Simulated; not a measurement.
## Run report: CH$_{6}$BNSi, single-point calculation

System: CH$_{6}$BNSi, SMILES [SiH4].BC#N.
Method: RPA (PBE)/def2-SVPD, RKS.

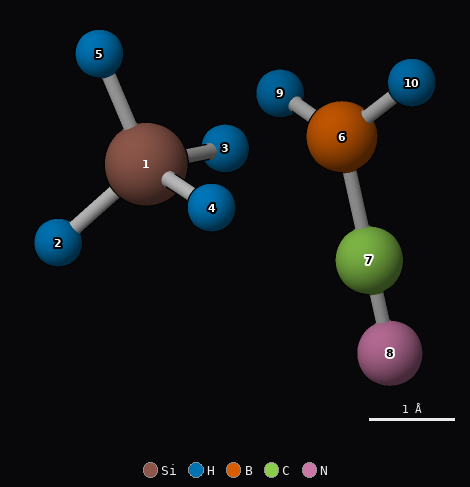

*The structure as given in the input (ball-and-stick view, seen at a tilt; atoms are numbered from 1 in the order of the input).*

Bond lengths as drawn: B–C 1.53 Å, B–H 1.17 Å, C–N 1.15 Å and H–Si 1.46 to 1.51 Å.

**Input**
```yaml
crystal:
  periodic: [false, false, false]
  atoms:
    - {symbol: Si, position_ang: [0.699520, -0.041690, -1.539710]}
    - {symbol: H, position_ang: [1.881530, -0.864390, -1.307880]}
    - {symbol: H, position_ang: [0.074450, 0.268810, -0.199700]}
    - {symbol: H, position_ang: [-0.294810, -0.740890, -2.348460]}
    - {symbol: H, position_ang: [1.058680, 1.238780, -2.146830]}
    - {symbol: B, position_ang: [-0.844600, 0.592440, 1.784620]}
    - {symbol: C, position_ang: [-0.984610, -0.840390, 2.291790]}
    - {symbol: N, position_ang: [-1.088280, -1.917720, 2.678290]}
    - {symbol: H, position_ang: [0.017190, 1.237040, 2.255930]}
    - {symbol: H, position_ang: [-1.827260, 1.121360, 1.417630]}
basis:
  gaussian: {orbitals: def2-SVPD}
hamiltonian: {xc: pbe}
correlation: {method: rpa, frozen_orbitals: {B: 1, C: 1, H: 0, "N": 1, Si: 5}}
```

Machine: 1 thread of Intel Xeon @ 2.70GHz, 189 GiB of memory available, shared host.

Run as:
```bash
dft run in.yaml --threads 1 --pin off --max-ram 2610MiB --events-out events.jsonl --progress --plain --runs-dir runs
```

**What the program printed**
```
Functional definition: PBE
  name "PBE"
  parameter kappa = 0.804
  parameter beta = 0.06672455060314922
  exchange = pbe_x(kappa = kappa, mu = beta*pi^2/3)
  correlation = pbe_c(beta = beta)
1303 factors; integrals over basis functions are off by at most 9.1e-4 eV
mean field evaluation 1: about -11159.1134 eV, gradient 3.8e1 eV
mean field evaluation 2: about -11159.1079 eV, gradient 3.8e1 eV
mean field evaluation 4: about -11160.2653 eV, gradient 3.5e1 eV
mean field evaluation 8: about -11163.1414 eV, gradient 4.1e-1 eV
mean field evaluation 16: about -11163.1414 eV, gradient 3.0e-5 eV
mean field -11163.14143687 eV, -410.2378811560 hartree, gradient 5.1e-6 eV, S^2 0.000000; 0 other end points of the search recorded, 0 dependent functions left out
8 core orbitals not correlated: weight in the atoms' cores, before any rotation towards them, 1.000 or more for the frozen orbitals, at most 0.000 for the correlated occupied ones
reference -11133.83830710 eV, -409.1610109993 hartree; 11, 11 occupied and 113, 113 virtual orbitals, 1303 factors
Total energy: -11157.57672065 eV, -410.0333816067 hartree
```

**Summary**

| quantity | value |
| --- | --- |
| outcome | converged |
| total energy | −410.033382 hartree |
| SCF energy | −410.237883 hartree |
| correlation energy | −0.872371 hartree |
| basis functions | 132 |
| SCF solution under orbital rotations | stable |
| wall time | 6.6 s |
| peak memory | 0.24 GiB |
